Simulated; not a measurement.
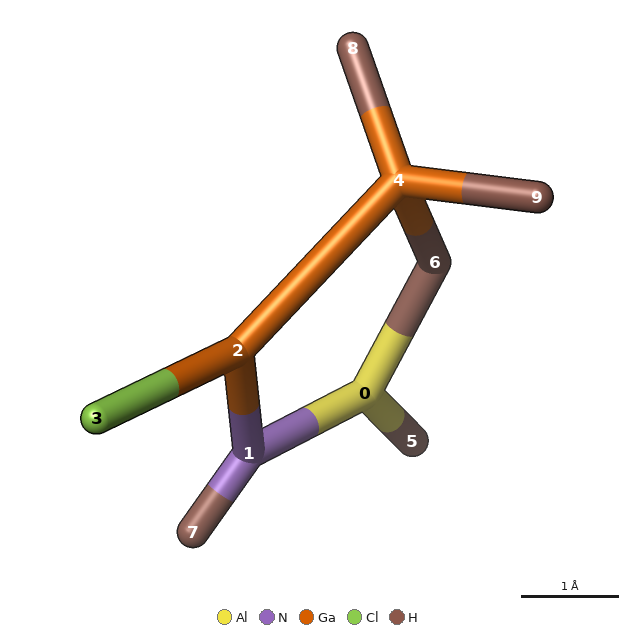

The structure as it stands in the input. Atoms are numbered from 0, in the order of the input.

Input:

```yaml
crystal:
  periodic: [false, false, false]
  atoms:
    - {symbol: Al, position_ang: [-1.581898, 0.089237, 0.535979]}
    - {symbol: N, position_ang: [-0.875537, -1.279683, -0.302919]}
    - {symbol: Ga, position_ang: [0.925320, -0.960010, -0.722709]}
    - {symbol: Cl, position_ang: [1.864046, -2.604123, -1.758080]}
    - {symbol: Ga, position_ang: [1.337249, 1.295832, 0.165264]}
    - {symbol: H, position_ang: [-3.025684, 0.345295, 1.104428]}
    - {symbol: H, position_ang: [-0.494279, 1.303464, 0.742420]}
    - {symbol: H, position_ang: [-1.334625, -2.145299, -0.549702]}
    - {symbol: H, position_ang: [1.968911, 1.436079, 1.593792]}
    - {symbol: H, position_ang: [1.216497, 2.519208, -0.808473]}
basis:
  gaussian: {orbitals: def2-SVP}
hamiltonian: {xc: {name: PBE}, dispersion: d3bj}
md: {timestep: 0.5 fs, n_steps: 50, ensemble: nve, temperature: 1500, initial_velocities: maxwell_boltzmann, seed: 969}
```

Command:

```sh
dft run in.yaml --threads 2 --pin off --events-out ev --progress --plain --max-ram 32768MiB --backend cpu
```

Output (its end):

```
mean field -125401.93971038 eV, -4608.4362838687 hartree, gradient 1.8e-5 eV, S^2 0.000000; 1 other end points of the search recorded, 0 dependent functions left out
the calculation of the forces begins
reference -125401.93975993 eV, -4608.4362856897 hartree; 52, 52 occupied and 87, 87 virtual orbitals, 1560 factors
md step    50: t =    25.00 fs  T =   975.7 K  F+E_penalty+E_count = -125402.18101882 eV  E_kin = 1.008937 eV  conserved = -125401.17208214 eV  (30 SCF iters, 3 dispersion substeps)
Total energy: -125402.18106837 eV, -4608.4451536114 hartree
Atom 0 at    -1.586325     0.020157     0.592764 Å, force    -0.467431     1.131284    -0.486482 eV/Å
Atom 1 at    -1.023818    -1.355528    -0.439544 Å, force     0.412127     0.862223     0.945090 eV/Å
Atom 2 at     0.851025    -0.962785    -0.689262 Å, force    -0.041646    -0.549071    -0.791947 eV/Å
Atom 3 at     1.947162    -2.586137    -1.757732 Å, force    -0.262259     0.374652     0.329647 eV/Å
Atom 4 at     1.402333     1.329501     0.131440 Å, force    -0.164470    -0.391059     1.683817 eV/Å
Atom 5 at    -3.116335     0.572755     0.881464 Å, force     0.583038    -0.480900     0.091363 eV/Å
Atom 6 at    -0.540785     1.425078     0.840301 Å, force     0.009204    -0.802296    -0.246641 eV/Å
Atom 7 at    -1.547115    -2.239925    -0.469818 Å, force     0.273348    -0.114501    -0.242013 eV/Å
Atom 8 at     1.960969     1.055370     1.747681 Å, force    -0.317908     0.329023    -1.243779 eV/Å
Atom 9 at     1.467095     2.779020    -0.524792 Å, force    -0.024005    -0.359355    -0.039054 eV/Å
Dipole moment:    -0.502385     0.016565     0.269446 e Å
```

The run converged.

Time and hardware: the run behind this (10 atoms in its input) took 2.1 min (wall time) on 2 threads of AMD EPYC 7R13. The host was shared with other jobs. The program was a development build.
